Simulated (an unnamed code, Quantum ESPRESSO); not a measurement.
# The work function of Ba(100), 7 layers, level by level, part 3 of 6

Wanted: work functions and the surface dipole of Ba(100), 7 layers at several levels, with their cost.

Quantum ESPRESSO 7.5; plane-wave DFT, PBE, GBRV ultrasoft pseudopotentials; cross-check by the unnamed code with PAW datasets.

So far. Step 5 (Planar and running averages): Where the running mean is not flat inside, average.x's window, rounded to the grid, doesn't match the spacings there. Step 6 (Valence density): The density integrates to 70.000 electrons, as the 70 of the input ask.

**7. Projections on atomic orbitals**

Projections on atomic orbitals tell which layers and orbitals hold the states near the zero of energy.

pdos.in reads:

```
&projwfc
  prefix = 'scf'
  outdir = './out'
  filpdos = 'pdos'
  Emin = -5.612
  Emax = 6.388
  DeltaE = 0.1
  ngauss = 0
  degauss = 0.01
/
```

Launch:

```sh
$ OMP_NUM_THREADS=1 mpirun -n 4 projwfc.x -in pdos.in > pdos.out
```

What it wrote:

```text
[banner, memory and clock lines left out]
Program PROJWFC v.7.5 starts

          URL

     ./out/scf.save/

     IMPORTANT: XC functional enforced from input :
     Exchange-correlation= PBE
                           (   1   4   3   4   0   0   0)
     Any further DFT definition will be discarded
     Please, verify this is what you really want

     Check: negative core charge=   -0.000001

     negative rho (up, down):  6.222E-01 0.000E+00

     Gaussian broadening (read from input): ngauss,degauss=   0    0.010000

     Calling projwave ....
     one sub-group per band group will be used

     linear algebra parallelized on   4 procs

  Problem Sizes
  natomwfc =           91
  nx       =           46
  nbnd     =           42
  nkstot   =           10
  npwx     =         5672
  nkb      =          175

     Atomic states used for projection
     (read from pseudopotential files):

     state #   1: atom   1 (Ba ), wfc  1 (l=0 m= 1)
     state #   2: atom   1 (Ba ), wfc  2 (l=1 m= 1)
     state #   3: atom   1 (Ba ), wfc  2 (l=1 m= 2)
     state #   4: atom   1 (Ba ), wfc  2 (l=1 m= 3)
     state #   5: atom   1 (Ba ), wfc  3 (l=2 m= 1)
     state #   6: atom   1 (Ba ), wfc  3 (l=2 m= 2)
     state #   7: atom   1 (Ba ), wfc  3 (l=2 m= 3)
     state #   8: atom   1 (Ba ), wfc  3 (l=2 m= 4)
     state #   9: atom   1 (Ba ), wfc  3 (l=2 m= 5)
     state #  10: atom   1 (Ba ), wfc  4 (l=0 m= 1)
     state #  11: atom   1 (Ba ), wfc  5 (l=1 m= 1)
     state #  12: atom   1 (Ba ), wfc  5 (l=1 m= 2)
     state #  13: atom   1 (Ba ), wfc  5 (l=1 m= 3)
     state #  14: atom   2 (Ba ), wfc  1 (l=0 m= 1)
     state #  15: atom   2 (Ba ), wfc  2 (l=1 m= 1)
     state #  16: atom   2 (Ba ), wfc  2 (l=1 m= 2)
     state #  17: atom   2 (Ba ), wfc  2 (l=1 m= 3)
     state #  18: atom   2 (Ba ), wfc  3 (l=2 m= 1)
     state #  19: atom   2 (Ba ), wfc  3 (l=2 m= 2)
     state #  20: atom   2 (Ba ), wfc  3 (l=2 m= 3)
     state #  21: atom   2 (Ba ), wfc  3 (l=2 m= 4)
     state #  22: atom   2 (Ba ), wfc  3 (l=2 m= 5)
     state #  23: atom   2 (Ba ), wfc  4 (l=0 m= 1)
     state #  24: atom   2 (Ba ), wfc  5 (l=1 m= 1)
     state #  25: atom   2 (Ba ), wfc  5 (l=1 m= 2)
     state #  26: atom   2 (Ba ), wfc  5 (l=1 m= 3)
     state #  27: atom   3 (Ba ), wfc  1 (l=0 m= 1)
     state #  28: atom   3 (Ba ), wfc  2 (l=1 m= 1)
     state #  29: atom   3 (Ba ), wfc  2 (l=1 m= 2)
     state #  30: atom   3 (Ba ), wfc  2 (l=1 m= 3)
     state #  31: atom   3 (Ba ), wfc  3 (l=2 m= 1)
     state #  32: atom   3 (Ba ), wfc  3 (l=2 m= 2)
     state #  33: atom   3 (Ba ), wfc  3 (l=2 m= 3)
     state #  34: atom   3 (Ba ), wfc  3 (l=2 m= 4)
     state #  35: atom   3 (Ba ), wfc  3 (l=2 m= 5)
     state #  36: atom   3 (Ba ), wfc  4 (l=0 m= 1)
     state #  37: atom   3 (Ba ), wfc  5 (l=1 m= 1)
     state #  38: atom   3 (Ba ), wfc  5 (l=1 m= 2)
     state #  39: atom   3 (Ba ), wfc  5 (l=1 m= 3)
     state #  40: atom   4 (Ba ), wfc  1 (l=0 m= 1)
     state #  41: atom   4 (Ba ), wfc  2 (l=1 m= 1)
     state #  42: atom   4 (Ba ), wfc  2 (l=1 m= 2)
     state #  43: atom   4 (Ba ), wfc  2 (l=1 m= 3)
     state #  44: atom   4 (Ba ), wfc  3 (l=2 m= 1)
     state #  45: atom   4 (Ba ), wfc  3 (l=2 m= 2)
     state #  46: atom   4 (Ba ), wfc  3 (l=2 m= 3)
     state #  47: atom   4 (Ba ), wfc  3 (l=2 m= 4)
     state #  48: atom   4 (Ba ), wfc  3 (l=2 m= 5)
     state #  49: atom   4 (Ba ), wfc  4 (l=0 m= 1)
     state #  50: atom   4 (Ba ), wfc  5 (l=1 m= 1)
     state #  51: atom   4 (Ba ), wfc  5 (l=1 m= 2)
     state #  52: atom   4 (Ba ), wfc  5 (l=1 m= 3)
     state #  53: atom   5 (Ba ), wfc  1 (l=0 m= 1)
     state #  54: atom   5 (Ba ), wfc  2 (l=1 m= 1)
     state #  55: atom   5 (Ba ), wfc  2 (l=1 m= 2)
     state #  56: atom   5 (Ba ), wfc  2 (l=1 m= 3)
     state #  57: atom   5 (Ba ), wfc  3 (l=2 m= 1)
     state #  58: atom   5 (Ba ), wfc  3 (l=2 m= 2)
     state #  59: atom   5 (Ba ), wfc  3 (l=2 m= 3)
     state #  60: atom   5 (Ba ), wfc  3 (l=2 m= 4)
     state #  61: atom   5 (Ba ), wfc  3 (l=2 m= 5)
     state #  62: atom   5 (Ba ), wfc  4 (l=0 m= 1)
     state #  63: atom   5 (Ba ), wfc  5 (l=1 m= 1)
     state #  64: atom   5 (Ba ), wfc  5 (l=1 m= 2)
     state #  65: atom   5 (Ba ), wfc  5 (l=1 m= 3)
     state #  66: atom   6 (Ba ), wfc  1 (l=0 m= 1)
     state #  67: atom   6 (Ba ), wfc  2 (l=1 m= 1)
     state #  68: atom   6 (Ba ), wfc  2 (l=1 m= 2)
     state #  69: atom   6 (Ba ), wfc  2 (l=1 m= 3)
     state #  70: atom   6 (Ba ), wfc  3 (l=2 m= 1)
     state #  71: atom   6 (Ba ), wfc  3 (l=2 m= 2)
     state #  72: atom   6 (Ba ), wfc  3 (l=2 m= 3)
     state #  73: atom   6 (Ba ), wfc  3 (l=2 m= 4)
     state #  74: atom   6 (Ba ), wfc  3 (l=2 m= 5)
     state #  75: atom   6 (Ba ), wfc  4 (l=0 m= 1)
     state #  76: atom   6 (Ba ), wfc  5 (l=1 m= 1)
     state #  77: atom   6 (Ba ), wfc  5 (l=1 m= 2)
     state #  78: atom   6 (Ba ), wfc  5 (l=1 m= 3)
     state #  79: atom   7 (Ba ), wfc  1 (l=0 m= 1)
     state #  80: atom   7 (Ba ), wfc  2 (l=1 m= 1)
     state #  81: atom   7 (Ba ), wfc  2 (l=1 m= 2)
     state #  82: atom   7 (Ba ), wfc  2 (l=1 m= 3)
     state #  83: atom   7 (Ba ), wfc  3 (l=2 m= 1)
     state #  84: atom   7 (Ba ), wfc  3 (l=2 m= 2)
     state #  85: atom   7 (Ba ), wfc  3 (l=2 m= 3)
     state #  86: atom   7 (Ba ), wfc  3 (l=2 m= 4)
     state #  87: atom   7 (Ba ), wfc  3 (l=2 m= 5)
     state #  88: atom   7 (Ba ), wfc  4 (l=0 m= 1)
     state #  89: atom   7 (Ba ), wfc  5 (l=1 m= 1)
     state #  90: atom   7 (Ba ), wfc  5 (l=1 m= 2)
     state #  91: atom   7 (Ba ), wfc  5 (l=1 m= 3)

[... projections of each state ...]
Lowdin Charges:

     Atom #   1: total charge =   9.8755, s =  2.6045,
     Atom #   1: total charge =   9.8755, p =  6.4946, pz=  2.1425, px=  2.1760, py=  2.1760,
     Atom #   1: total charge =   9.8755, d =  0.7763, dz2=  0.1676, dxz=  0.1123, dyz=  0.1123, dx2-y2=  0.2371, dxy=  0.1470,
     Atom #   2: total charge =  10.1085, s =  2.3837,
     Atom #   2: total charge =  10.1085, p =  6.6146, pz=  2.2092, px=  2.2027, py=  2.2027,
     Atom #   2: total charge =  10.1085, d =  1.1102, dz2=  0.2640, dxz=  0.1769, dyz=  0.1769, dx2-y2=  0.2965, dxy=  0.1959,
     Atom #   3: total charge =  10.0063, s =  2.3609,
     Atom #   3: total charge =  10.0063, p =  6.5503, pz=  2.1893, px=  2.1805, py=  2.1805,
     Atom #   3: total charge =  10.0063, d =  1.0951, dz2=  0.2982, dxz=  0.1676, dyz=  0.1676, dx2-y2=  0.2914, dxy=  0.1704,
     Atom #   4: total charge =   9.9878, s =  2.3698,
     Atom #   4: total charge =   9.9878, p =  6.5468, pz=  2.1798, px=  2.1835, py=  2.1835,
     Atom #   4: total charge =   9.9878, d =  1.0711, dz2=  0.2970, dxz=  0.1703, dyz=  0.1703, dx2-y2=  0.2755, dxy=  0.1581,
     Atom #   5: total charge =  10.0063, s =  2.3609,
     Atom #   5: total charge =  10.0063, p =  6.5503, pz=  2.1893, px=  2.1805, py=  2.1805,
     Atom #   5: total charge =  10.0063, d =  1.0951, dz2=  0.2982, dxz=  0.1676, dyz=  0.1676, dx2-y2=  0.2914, dxy=  0.1704,
     Atom #   6: total charge =  10.1085, s =  2.3837,
     Atom #   6: total charge =  10.1085, p =  6.6146, pz=  2.2092, px=  2.2027, py=  2.2027,
     Atom #   6: total charge =  10.1085, d =  1.1102, dz2=  0.2640, dxz=  0.1769, dyz=  0.1769, dx2-y2=  0.2965, dxy=  0.1959,
     Atom #   7: total charge =   9.8755, s =  2.6045,
     Atom #   7: total charge =   9.8755, p =  6.4946, pz=  2.1425, px=  2.1760, py=  2.1760,
     Atom #   7: total charge =   9.8755, d =  0.7763, dz2=  0.1676, dxz=  0.1123, dyz=  0.1123, dx2-y2=  0.2371, dxy=  0.1470,
     Spilling Parameter:   0.0005
```

Read from the output:

```
spilling of the projection : 5.00e-4
```

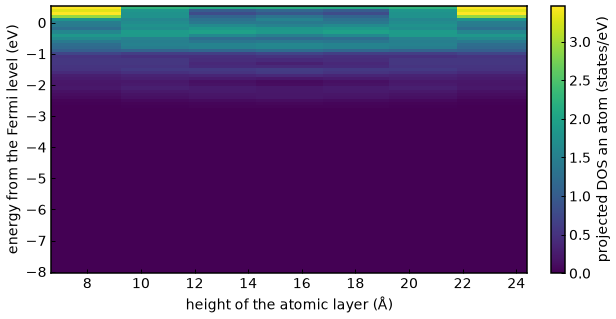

Projected DOS an atom over height of the atomic layer and energy from the Fermi level. Columns are the atomic layers from the bottom up.

The atomic orbitals miss 0.1 % of the occupied states; for empty states the projections can miss much more.

**8. Ground state: open boundaries by the effective screening medium**

The effective screening medium with bc1 puts vacuum on both sides and removes the images along the normal. The slab must sit about z = 0, symmetry is kept, and the .esm1 file holds the planar potential.

esm.in reads:

```
&control
  prefix = 'esm'
  outdir = './out'
  pseudo_dir = './pseudo'
  calculation = 'scf'
  tprnfor = .true.
/
&system
  ibrav = 0
  nat = 7
  ntyp = 1
  ecutwfc = 40
  ecutrho = 200
  occupations = 'smearing'
  smearing = 'mv'
  degauss = 0.02
  assume_isolated = 'esm'
  esm_bc = 'bc1'
/
&electrons
  conv_thr = 1e-07
  mixing_beta = 0.4
  electron_maxstep = 120
  mixing_mode = 'local-TF'
/
ATOMIC_SPECIES
  Ba  137.3270  ba_pbe_v1.uspp.F.UPF
CELL_PARAMETERS angstrom
  5.02000000000000 0.00000000000000 0.00000000000000
  0.00000000000000 5.02000000000000 0.00000000000000
  0.00000000000000 0.00000000000000 31.06000000000000
ATOMIC_POSITIONS crystal
  Ba  0.000000000000 0.000000000000 -0.243799741600
  Ba  0.500000000000 0.500000000000 -0.159258065000
  Ba  0.000000000000 0.000000000000 -0.080811332900
  Ba  0.500000000000 0.500000000000 0.000000000000
  Ba  0.000000000000 0.000000000000 0.080811332900
  Ba  0.500000000000 0.500000000000 0.159258065000
  Ba  0.000000000000 0.000000000000 0.243799741600
K_POINTS automatic
  6 6 1 0 0 0
```

Launch:

```sh
$ OMP_NUM_THREADS=1 mpirun -n 4 pw.x -nk 2 -in esm.in > esm.out
```

What it wrote:

```text
[banner, memory and clock lines left out]
Program PWSCF v.7.5 starts
[citation notice left out]

[...]
Message from routine setup:
[...]
bravais-lattice index     =            0
     lattice parameter (alat)  =       9.4864  a.u.
     unit-cell volume          =    5282.0862 (a.u.)^3
     number of atoms/cell      =            7
     number of atomic types    =            1
     number of electrons       =        70.00
     number of Kohn-Sham states=           42
     kinetic-energy cutoff     =      40.0000  Ry
     charge density cutoff     =     200.0000  Ry
     scf convergence threshold =      1.0E-07
     mixing beta               =       0.4000
     number of iterations used =            8  local-TF  mixing
     Exchange-correlation= SLA  PW   PBE  PBE
                           (   1   4   3   4   0   0   0)

     Effective Screening Medium Method
     Boundary Conditions: Vacuum-Slab-Vacuum
     total charge in unit cell        =   0.0000
     grid points for fit at edges     =        4

[...]
PseudoPot. # 1 for Ba read from file:
     ./pseudo/ba_pbe_v1.uspp.F.UPF
     Pseudo is Ultrasoft + core correction, Zval = 10.0
     Generated by new atomic code, or converted to UPF format
     Using radial grid of  907 points,  7 beta functions with:
                l(1) =   0
                l(2) =   0
                l(3) =   1
                l(4) =   1
                l(5) =   2
                l(6) =   2
                l(7) =   3
     Q(r) pseudized with  6 coefficients,  rinner =    1.700   1.700   1.700
                                                       1.700   1.700   1.700
                                                       1.700

     atomic species   valence    mass     pseudopotential
     Ba               10.00   137.32700     Ba( 1.00)

     16 Sym. Ops., with inversion, found

[...]
number of k points=    10  Marzari-Vanderbilt smearing, width (Ry)=  0.0200
[...]
Dense  grid:   252281 G-vectors     FFT dimensions: (  45,  45, 270)

     Smooth grid:   180245 G-vectors     FFT dimensions: (  40,  40, 240)

     Check: negative core charge=   -0.000001

     Initial potential from superposition of free atoms

     starting charge      69.8950, renormalised to      70.0000

     negative rho (up, down):  6.654E-01 0.000E+00
     Starting wfcs are   91 randomized atomic wfcs

     Self-consistent Calculation

     iteration #  1     ecut=    40.00 Ry     beta= 0.40
     Davidson diagonalization with overlap
     ethr =  1.00E-02,  avg # of iterations =  1.0

     negative rho (up, down):  6.493E-01 0.000E+00

     total energy              =    -491.86727889 Ry
     estimated scf accuracy    <       1.66349989 Ry

     iteration #  2     ecut=    40.00 Ry     beta= 0.40
[...]
negative rho (up, down):  6.004E-01 0.000E+00

[...]
total energy              =    -491.76682380 Ry
     estimated scf accuracy    <       1.12110973 Ry

     iteration #  3     ecut=    40.00 Ry     beta= 0.40
[...]
negative rho (up, down):  6.018E-01 0.000E+00

[...]
total energy              =    -491.82412915 Ry
     estimated scf accuracy    <       0.26154854 Ry

     iteration #  4     ecut=    40.00 Ry     beta= 0.40
[...]
negative rho (up, down):  6.110E-01 0.000E+00

[...]
total energy              =    -491.73857161 Ry
     estimated scf accuracy    <       0.28483005 Ry

     iteration #  5     ecut=    40.00 Ry     beta= 0.40
[...]
c_bands:  4 eigenvalues not converged
     c_bands:  2 eigenvalues not converged
[...]
negative rho (up, down):  6.401E-01 0.000E+00

[...]
total energy              =    -491.74705508 Ry
     estimated scf accuracy    <       4.62196119 Ry

     iteration #  6     ecut=    40.00 Ry     beta= 0.40
[...]
negative rho (up, down):  6.425E-01 0.000E+00

[...]
total energy              =    -491.86318932 Ry
     estimated scf accuracy    <       0.23912888 Ry

[...]
iteration # 42     ecut=    40.00 Ry     beta= 0.40
[...]
c_bands:  1 eigenvalues not converged
[...]
negative rho (up, down):  6.222E-01 0.000E+00

[...]
total energy              =    -491.87490118 Ry
     estimated scf accuracy    <       0.00000073 Ry

     iteration # 43     ecut=    40.00 Ry     beta= 0.40
[...]
c_bands:  2 eigenvalues not converged
[...]
negative rho (up, down):  6.222E-01 0.000E+00

[...]
total energy              =    -491.87490530 Ry
     estimated scf accuracy    <       0.00000032 Ry

     iteration # 44     ecut=    40.00 Ry     beta= 0.40
[...]
c_bands:  1 eigenvalues not converged
[...]
negative rho (up, down):  6.222E-01 0.000E+00

[...]
total energy              =    -491.87492315 Ry
     estimated scf accuracy    <       0.00000032 Ry

     iteration # 45     ecut=    40.00 Ry     beta= 0.40
[...]
negative rho (up, down):  6.222E-01 0.000E+00

[...]
End of self-consistent calculation

          k = 0.0000 0.0000 0.0000 ( 22659 PWs)   bands (ev):

   -31.9310 -31.9310 -31.2229 -31.1987 -31.1814 -31.1553 -31.1504 -17.1210
   -17.1210 -17.0160 -17.0160 -17.0160 -17.0160 -16.4864 -16.4740 -16.4740
   -16.4659 -16.4135 -16.4033 -16.4033 -16.3147 -16.3147 -16.3036 -16.2248
   -16.2248 -16.2095 -16.1868 -16.1868  -4.9776  -4.6352  -4.1162  -3.5025
    -2.9520  -2.8243  -2.7954  -2.7035  -2.5998  -2.2310  -1.7644  -1.6645
    -1.6613  -1.1031

          k = 0.0000 0.1667 0.0000 ( 22653 PWs)   bands (ev):

   -31.9303 -31.9303 -31.2181 -31.1953 -31.1809 -31.1573 -31.1538 -17.1206
   -17.1206 -17.0365 -17.0365 -17.0132 -17.0131 -16.5246 -16.5145 -16.4549
   -16.4545 -16.4449 -16.3909 -16.3723 -16.3501 -16.3138 -16.2616 -16.2491
   -16.2355 -16.2068 -16.2046 -16.1863  -4.7291  -4.4120  -3.9359  -3.3759
    -2.8680  -2.6964  -2.6481  -2.6298  -2.4442  -2.1514  -1.8049  -1.6234
    -1.6015  -1.2863

[...]
the Fermi energy is    -2.3515 ev

!    total energy              =    -491.87492016 Ry
     estimated scf accuracy    <       0.00000006 Ry
     smearing contrib. (-TS)   =       0.00076539 Ry
     internal energy E=F+TS    =    -491.87568555 Ry

     The total energy is F=E-TS. E is the sum of the following terms:
     one-electron contribution =    7438.34910932 Ry
     hartree contribution      =   -3725.82585556 Ry
     xc contribution           =    -193.06870987 Ry
     ewald contribution        =   -4011.33022945 Ry

     convergence has been achieved in  45 iterations

     negative rho (up, down):  6.222E-01 0.000E+00

     Forces acting on atoms (cartesian axes, Ry/au):

     atom    1 type  1   force =     0.00000000    0.00000000   -0.00002928
     atom    2 type  1   force =     0.00000000    0.00000000    0.00015541
     atom    3 type  1   force =     0.00000000    0.00000000   -0.00107739
     atom    4 type  1   force =     0.00000000    0.00000000    0.00000000
     atom    5 type  1   force =     0.00000000    0.00000000    0.00107739
     atom    6 type  1   force =     0.00000000    0.00000000   -0.00015541
     atom    7 type  1   force =     0.00000000    0.00000000    0.00002928

     Total force =     0.001540     Total SCF correction =     0.000456
     SCF correction compared to forces is large: reduce conv_thr to get better values

[...]
```

Read from the output:

* free energy: -6692.2992 eV
* Fermi energy: -2.352 eV
* vacuum line at the lower end of the cell, over the Fermi level: 2.351 eV
* vacuum line at the upper end of the cell, over the Fermi level: 2.351 eV

The potential energy, planar mean oscillates, so the rows of the table below give means over windows of 2.53 Å about each position, cut where the curve ends. Its maxima inside the range that stand out by 2 % of the span (Å: eV): -6.2: -0.257, -3.7: -0.842, -1.3: -0.552, 1.3: -0.552, 3.7: -0.842, 6.2: -0.257. Its minima: -7.6: -3.76, -5.0: -3.25, -2.5: -3.38, 0.0: -3.37, 2.5: -3.38, 5.0: -3.25, 7.6: -3.76.

Electrostatic potential energy of an electron; zero at the Fermi level. Table of potential energy, planar mean by z; means over each step:

```
 z (Å)  potential energy, planar mean (eV)
-14.26                                2.35
-11.73                                2.32
 -9.21                               0.567
 -6.68                               -2.07
 -4.15                               -2.24
 -1.62                               -2.14
  0.91                               -2.14
  3.44                               -2.29
  5.97                               -1.93
  8.50                               -1.02
 11.03                                2.25
 13.56                                2.35
```

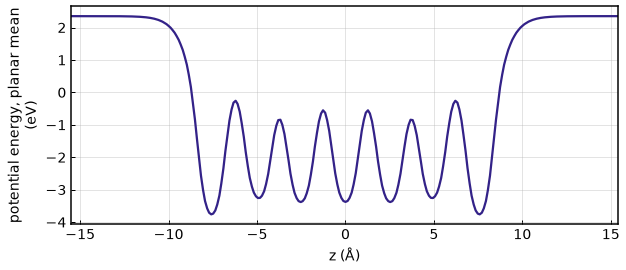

Potential energy, planar mean, plotted against z.

The vacuum levels are read from the outermost 0.7 Å of the cell on either side.

The run needed 45 iterations to bring the estimated error under 1e-07 Ry; the largest force on any atom, held or free, is 0.03 eV/Å.

The upper level is 2.351 eV against 2.347 eV from the periodic run.

[end of part 3 of 6]

[Logs are printed without paths, hosts, clocks, repeated set-up lines and the standing remarks that a program may print on its own settings, such as how far it seeks lower states.]

[Hosts, paths, dates, database ids (printed as entryN), source tags and the programs' standing remarks are cut or masked in the printed files.]

[Maps of the electrostatic potential energy from the unnamed code leave out the sawtooth potential of an applied field or a dipole correction, so their vacuum need not be flat; planar profiles and work functions include it.]
